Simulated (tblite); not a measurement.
# Geometry relaxation, with input and output: C₄H₈OPSi (part 1 of 2)

The run: geometry relaxation of C₄H₈OPSi, multiplicity 2, SMILES [PH][Si@@H]1CCC=CO1. Method and program: GFN2-xTB geometry optimisation, gas phase (tblite 0.8.0).

It belongs to a series of runs on one base structure; here: H removed from P.

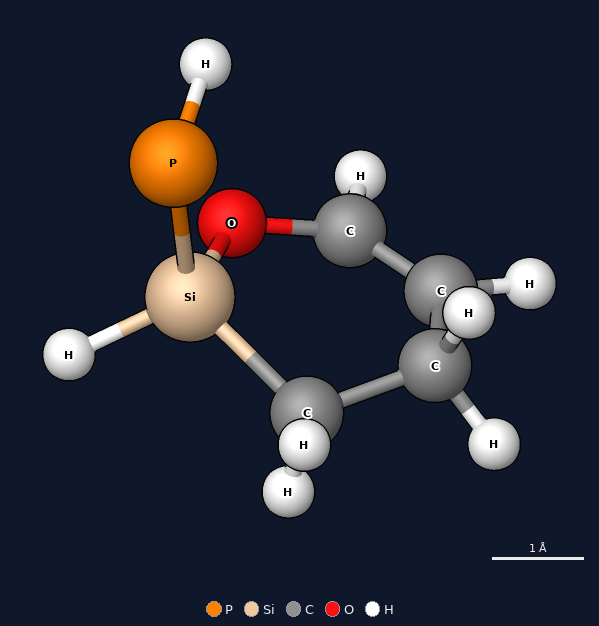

**Figure 1.** The input geometry (ball-and-stick view, seen at a tilt).

## The input
```
{"job": {"kind": "relax", "xc": "GFN2-xTB", "basis": "xTB"}, "charge": 0, "multiplicity": 2}
P      2.991200     0.242600     0.097900
Si     1.037800    -0.257800     1.063500
C     -0.001300    -1.380600     0.009700
C     -0.765700    -0.584600    -1.081500
C     -1.313800     0.733100    -0.607400
C     -0.864400     1.453800     0.423600
O      0.185600     1.160100     1.268700
H      2.700900     1.642500     0.068100
H      1.326300    -0.892800     2.390500
H     -0.748100    -1.870400     0.661500
H      0.581000    -2.175700    -0.455000
H     -0.113700    -0.413000    -1.933000
H     -1.597400    -1.211200    -1.428400
H     -2.129100     1.141600    -1.205200
H     -1.293800     2.420200     0.704900
```

The first line tells a small driver script what to run in tblite; the rest is the geometry in Å.

Machine: 1 CPU thread, shared host.

Command:
```bash
OMP_NUM_THREADS=1 python <driver script> task.json out
```

## The program's output
```
step      E/eV     max force
  0    -569.53674    1.415
  1    -569.60827    0.613
  2    -569.62947    0.327
  3    -569.63771    0.299
  4    -569.64652    0.312
  5    -569.65471    0.229
  6    -569.66189    0.296
  7    -569.66763    0.225
  8    -569.67230    0.157
  9    -569.67546    0.134
 10    -569.67753    0.117
 11    -569.67932    0.122
 12    -569.68130    0.125
 13    -569.68276    0.095
 14    -569.68345    0.060
 15    -569.68384    0.048
 16    -569.68432    0.074
 17    -569.68513    0.102
 18    -569.68625    0.106
 19    -569.68752    0.119
 20    -569.68880    0.121
 21    -569.69026    0.112
 22    -569.69210    0.132
 23    -569.69414    0.117
 24    -569.69598    0.136
 25    -569.69761    0.122
 26    -569.69924    0.119
 27    -569.70101    0.119
 28    -569.70267    0.088
 29    -569.70388    0.066
 30    -569.70475    0.079
 31    -569.70561    0.089
 32    -569.70654    0.081
 33    -569.70736    0.065
 34    -569.70793    0.065
 35    -569.70838    0.061
 36    -569.70886    0.066
 37    -569.70936    0.076
 38    -569.70970    0.050
 39    -569.70986    0.030
 40    -569.70995    0.025
 41    -569.71001    0.024
 42    -569.71009    0.022
 43    -569.71015    0.022
 44    -569.71024    0.024
 45    -569.71035    0.035
 46    -569.71053    0.050
 47    -569.71078    0.052
 48    -569.71106    0.039
 49    -569.71131    0.036
 50    -569.71152    0.037
 51    -569.71173    0.038
 52    -569.71193    0.036
 53    -569.71213    0.035
 54    -569.71232    0.037
 55    -569.71250    0.033
 56    -569.71267    0.035
 57    -569.71282    0.028
 58    -569.71299    0.032
 59    -569.71324    0.039
 60    -569.71364    0.064
 61    -569.71413    0.072
 62    -569.71458    0.060
 63    -569.71498    0.055
 64    -569.71521    0.082
 65    -569.71558    0.096
 66    -569.71605    0.067
 67    -569.71701    0.083
 68    -569.71733    0.043
 69    -569.71776    0.047
 70    -569.71814    0.047
 71    -569.71849    0.041
 72    -569.71907    0.052
 73    -569.71975    0.064
 74    -569.71992    0.141
 75    -569.72052    0.109
 76    -569.72101    0.046
 77    -569.72126    0.039
 78    -569.72207    0.044
 79    -569.72252    0.047
 80    -569.72300    0.048
 81    -569.72322    0.034
 82    -569.72338    0.037
 83    -569.72362    0.034
 84    -569.72408    0.040
 85    -569.72449    0.033
 86    -569.72474    0.055
 87    -569.72495    0.037
 88    -569.72523    0.080
 89    -569.72575    0.078
 90    -569.72690    0.099
 91    -569.72744    0.055
 92    -569.72685    0.235
 93    -569.72810    0.041
 94    -569.72833    0.042
 95    -569.72851    0.179
 96    -569.72899    0.056
 97    -569.72924    0.053
 98    -569.73005    0.138
 99    -569.73044    0.045
100    -569.73064    0.047
101    -569.73102    0.117
102    -569.73131    0.057
103    -569.73159    0.043
104    -569.73200    0.048
105    -569.73251    0.084
106    -569.73329    0.103
107    -569.73492    0.101
108    -569.73626    0.253
109    -569.73428    0.249
110    -569.73910    0.166
111    -569.73920    0.053
112    -569.74062    0.048
113    -569.74136    0.141
114    -569.74216    0.113
115    -569.74367    0.065
116    -569.74421    0.075
117    -569.74488    0.071
118    -569.74429    0.260
119    -569.74600    0.048
120    -569.74649    0.037
121    -569.74725    0.079
122    -569.74742    0.066
123    -569.74829    0.042
124    -569.74896    0.096
125    -569.74966    0.063
126    -569.75006    0.086
127    -569.75050    0.052
128    -569.75074    0.050
129    -569.75121    0.072
130    -569.75147    0.050
131    -569.75188    0.058
132    -569.75232    0.043
133    -569.75263    0.128
134    -569.75329    0.057
135    -569.75400    0.048
136    -569.75505    0.086
137    -569.75562    0.053
138    -569.75632    0.056
139    -569.75724    0.186
140    -569.75823    0.086
141    -569.75889    0.069
142    -569.76013    0.164
143    -569.76113    0.065
144    -569.76171    0.057
145    -569.76275    0.182
146    -569.76396    0.051
147    -569.76450    0.046
148    -569.76560    0.045
149    -569.76600    0.040
150    -569.76653    0.045
151    -569.76698    0.048
152    -569.76733    0.033
153    -569.76755    0.025
154    -569.76769    0.017
155    -569.76777    0.017
156    -569.76780    0.020
157    -569.76783    0.022
158    -569.76786    0.025
159    -569.76789    0.021
160    -569.76793    0.019
161    -569.76796    0.014
162    -569.76801    0.015
163    -569.76807    0.019
164    -569.76815    0.018
165    -569.76822    0.015
166    -569.76828    0.018
167    -569.76831    0.016
168    -569.76835    0.013
169    -569.76838    0.010
170    -569.76840    0.008
```

## Trajectory as extended XYZ (Å, eV, eV/Å), 15 of the 171 frames kept, from step=0 to step=170
```
15
Properties=species:S:1:pos:R:3:forces:R:3 step=0 energy=-569.53674
P     2.9912    0.2426    0.0979   -0.0960   0.6810  -0.0800
Si    1.0378   -0.2578    1.0635    0.7890   0.7100   0.9360
C    -0.0013   -1.3806    0.0097   -1.0970  -0.4030  -0.4810
C    -0.7657   -0.5846   -1.0815   -0.0570  -0.3620   0.6440
C    -1.3138    0.7331   -0.6074    0.1960   0.3560   0.3950
C    -0.8644    1.4538    0.4236    0.0860   0.0270   0.0640
O     0.1856    1.1601    1.2687   -0.4180  -0.7240  -0.6380
H     2.7009    1.6425    0.0681    0.1890  -0.6450  -0.0010
H     1.3263   -0.8928    2.3905   -0.3270   0.4140  -0.3950
H    -0.7481   -1.8704    0.6615    0.2630   0.1440  -0.2810
H     0.5810   -2.1757   -0.4550   -0.0670   0.0420  -0.0140
H    -0.1137   -0.4130   -1.9330    0.1840   0.0810  -0.1750
H    -1.5974   -1.2112   -1.4284    0.0650   0.1510  -0.0690
H    -2.1291    1.1416   -1.2052    0.2480  -0.0980   0.2900
H    -1.2938    2.4202    0.7049    0.0430  -0.3730  -0.1950
15
Properties=species:S:1:pos:R:3:forces:R:3 step=12 energy=-569.68130
P     3.0197    0.2728    0.0580   -0.0270  -0.1220  -0.0100
Si    1.0838   -0.2569    1.0487   -0.0130  -0.0240  -0.0490
C    -0.0208   -1.4033   -0.0047    0.0030   0.0030   0.0290
C    -0.7642   -0.5884   -1.0688    0.0640  -0.0700   0.0540
C    -1.3052    0.7259   -0.5862    0.0120  -0.0480  -0.0210
C    -0.8577    1.4274    0.4431   -0.0180   0.0240  -0.0330
O     0.1601    1.0849    1.2675   -0.0040   0.0160  -0.0360
H     2.7402    1.6318    0.0545   -0.0020   0.0790  -0.0010
H     1.2320   -0.7543    2.4124    0.0230   0.0170   0.0470
H    -0.7463   -1.8719    0.6644    0.0250   0.0220  -0.0610
H     0.5406   -2.2054   -0.4854   -0.0650   0.0400   0.0290
H    -0.0825   -0.3960   -1.9069   -0.0330   0.0250  -0.0010
H    -1.5977   -1.1814   -1.4615    0.0650   0.0290  -0.0300
H    -2.1164    1.1401   -1.1655   -0.0080   0.0010   0.0220
H    -1.2901    2.3829    0.7086   -0.0210   0.0100   0.0610
15
Properties=species:S:1:pos:R:3:forces:R:3 step=24 energy=-569.69598
P     2.9812    0.1947   -0.0353    0.0170  -0.0110  -0.0150
Si    1.0833   -0.2564    1.0566   -0.0820   0.0230  -0.0160
C    -0.0340   -1.3951    0.0100   -0.0270  -0.0300  -0.0230
C    -0.7251   -0.5675   -1.0805    0.0360  -0.0070   0.0490
C    -1.3229    0.7157   -0.5803   -0.0500  -0.0500   0.0330
C    -0.8831    1.4199    0.4512    0.0190   0.0100  -0.0410
O     0.1882    1.1135    1.2201   -0.0550   0.0260   0.0370
H     2.7920    1.5701    0.0604    0.0330  -0.0020  -0.0020
H     1.2546   -0.6594    2.4534   -0.0170  -0.0270  -0.0740
H    -0.7999   -1.8479    0.6413    0.0430   0.0470   0.0550
H     0.5146   -2.2127   -0.4555    0.0130   0.0000   0.0060
H    -0.0006   -0.3249   -1.8694   -0.0290  -0.0520   0.0200
H    -1.5199   -1.1717   -1.5337    0.0970   0.0850  -0.0440
H    -2.1723    1.0906   -1.1292   -0.0270   0.0120   0.0270
H    -1.3605    2.3392    0.7689    0.0290  -0.0230  -0.0100
15
Properties=species:S:1:pos:R:3:forces:R:3 step=36 energy=-569.70886
P     2.9489    0.1321   -0.1235   -0.0430   0.0390   0.0320
Si    1.0705   -0.2321    1.0407    0.0560   0.0130  -0.0090
C    -0.0521   -1.3860    0.0264    0.0320  -0.0030   0.0190
C    -0.6914   -0.5480   -1.0828   -0.0060   0.0080  -0.0110
C    -1.3549    0.6949   -0.5657   -0.0350  -0.0170   0.0180
C    -0.9169    1.4154    0.4553    0.0050  -0.0040  -0.0040
O     0.1825    1.1442    1.1977    0.0170  -0.0080  -0.0240
H     2.8915    1.5109    0.0614    0.0310  -0.0180   0.0000
H     1.2575   -0.6326    2.4327   -0.0030  -0.0070   0.0010
H    -0.8273   -1.8047    0.6671   -0.0460   0.0200  -0.0090
H     0.4889   -2.2218   -0.4122    0.0100  -0.0210  -0.0190
H     0.0863   -0.2585   -1.8018    0.0080   0.0010   0.0090
H    -1.4237   -1.1447   -1.6324   -0.0160  -0.0060   0.0120
H    -2.2440    1.0267   -1.0770   -0.0070   0.0100  -0.0180
H    -1.4203    2.3123    0.7922   -0.0020  -0.0060   0.0020
15
Properties=species:S:1:pos:R:3:forces:R:3 step=49 energy=-569.71131
P     2.9550    0.1375   -0.1406   -0.0070  -0.0260  -0.0010
Si    1.0793   -0.2245    1.0243    0.0100  -0.0040   0.0010
C    -0.0607   -1.3788    0.0295    0.0200  -0.0110  -0.0040
C    -0.6913   -0.5470   -1.0904    0.0090  -0.0060   0.0290
C    -1.3730    0.6813   -0.5630   -0.0030   0.0160  -0.0060
C    -0.9243    1.4080    0.4492   -0.0030   0.0010   0.0060
O     0.2009    1.1595    1.1595    0.0100   0.0010   0.0060
H     2.9617    1.5056    0.1078   -0.0010   0.0090   0.0250
H     1.2555   -0.6279    2.4185    0.0060   0.0070  -0.0070
H    -0.8493   -1.7711    0.6731    0.0280   0.0060  -0.0150
H     0.4688   -2.2290   -0.3958   -0.0130  -0.0210  -0.0140
H     0.0948   -0.2445   -1.7948   -0.0090  -0.0050   0.0010
H    -1.4103   -1.1510   -1.6503    0.0000   0.0200   0.0120
H    -2.2753    0.9995   -1.0588   -0.0300   0.0010  -0.0040
H    -1.4364    2.2904    0.8098   -0.0180   0.0110  -0.0290
15
Properties=species:S:1:pos:R:3:forces:R:3 step=61 energy=-569.71413
P     2.9768    0.1548   -0.1523    0.0140   0.0000  -0.0340
Si    1.0922   -0.2125    0.9874   -0.0210   0.0070   0.0320
C    -0.0611   -1.3754    0.0203    0.0390   0.0190   0.0110
C    -0.7077   -0.5533   -1.0954   -0.0430   0.0570   0.0050
C    -1.3984    0.6661   -0.5612   -0.0150   0.0390   0.0170
C    -0.9287    1.4102    0.4286   -0.0110  -0.0130   0.0160
O     0.2241    1.1822    1.1017    0.0010  -0.0100  -0.0130
H     3.0572    1.4792    0.2631    0.0220   0.0060   0.0080
H     1.2726   -0.6018    2.3863   -0.0140   0.0050  -0.0030
H    -0.8378   -1.7459    0.6891   -0.0150  -0.0350  -0.0230
H     0.4427   -2.2376   -0.4092    0.0420  -0.0300   0.0190
H     0.0670   -0.2402   -1.8082   -0.0140  -0.0310   0.0140
H    -1.4296   -1.1614   -1.6444    0.0000  -0.0230  -0.0260
H    -2.3275    0.9567   -1.0242   -0.0030   0.0130  -0.0100
H    -1.4463    2.2871    0.7965    0.0170  -0.0020  -0.0130
15
Properties=species:S:1:pos:R:3:forces:R:3 step=73 energy=-569.71975
P     2.9695    0.2086   -0.1949   -0.0080   0.0110  -0.0060
Si    1.0916   -0.1898    0.9536    0.0430   0.0220  -0.0260
C    -0.0511   -1.3795    0.0087   -0.0220   0.0290  -0.0400
C    -0.7517   -0.5676   -1.0878   -0.0080  -0.0100   0.0020
C    -1.4428    0.6518   -0.5501    0.0080  -0.0100  -0.0260
C    -0.9374    1.4254    0.3977   -0.0090  -0.0010   0.0300
O     0.2363    1.2127    1.0360   -0.0070   0.0280   0.0190
H     3.2241    1.3947    0.4892   -0.0030  -0.0450  -0.0110
H     1.2764   -0.5537    2.3567   -0.0190  -0.0130   0.0450
H    -0.8017   -1.7938    0.6842    0.0380   0.0170  -0.0280
H     0.4808   -2.2179   -0.4401   -0.0250   0.0260   0.0100
H     0.0013   -0.2430   -1.8196   -0.0420  -0.0470   0.0120
H    -1.4768   -1.1921   -1.6179    0.0420   0.0230   0.0180
H    -2.3870    0.9339   -0.9890    0.0230  -0.0320  -0.0150
H    -1.4358    2.3183    0.7513   -0.0100   0.0030   0.0160
```

Timing: the GFN2-xTB geometry optimisation behind this (15 atoms in its input) needed 3.9 s of wall time on one thread of Intel Xeon at 2.5 GHz, with a peak memory of 0.18 GiB. The machine was shared, so the time is rough.
